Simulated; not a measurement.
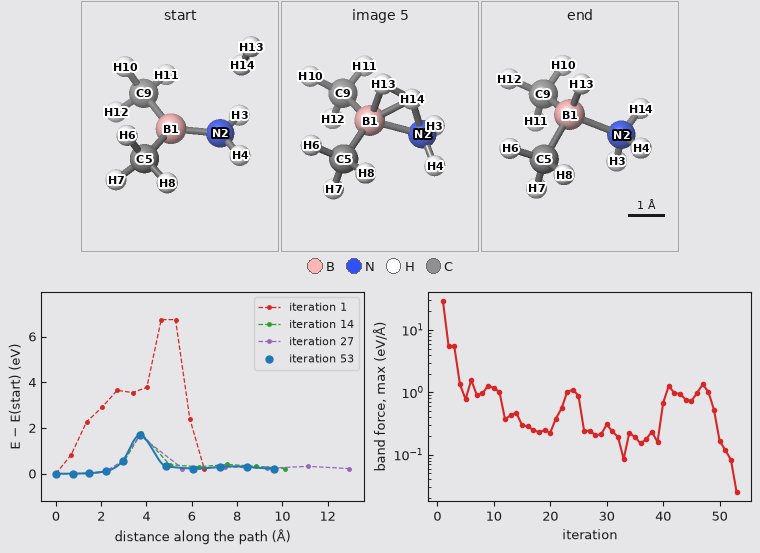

A nudged-elastic-band calculation for C2H10BN, made up at the start of C$_{2}$H$_{8}$BN and H$_{2}$. Images are numbered from 0 (start) to 10 (end). The plot follows the band through its iterations. A ball-and-stick model, seen from a free direction.

Level of theory: RKS PBE-D4/6-31G* in the program. Run with 9 movable images; climbing image; force threshold 0.05 eV/Å; iteration limit 60; starting path through a guess of the saddle point.

### Judge this run.

The run is converged, with reservations. The band converged in 53 iterations. The largest component of the band force went from 29 to 0.025 eV/Å. The climbing image converged on the top of the path. Its vibrational analysis gives one imaginary mode (1259i cm⁻¹), as a transition state must have. The first iteration put the highest image at 6.75 eV. The highest point, image 5, lies 1.68 eV above the start and 1.46 eV above the end; the end is at +0.22 eV relative to the start. The profile has 2 maxima (images 5, 9) with a dip at image 7 (+0.23 eV), so the process runs in steps.

Limits of the set-up: the start holds two separate molecules, 2.7 Å apart at their closest, whose relative position is a soft coordinate.

The run took 22 min on 1 thread of Arm Neoverse V1 (shared host), peak memory 0.15 GiB.
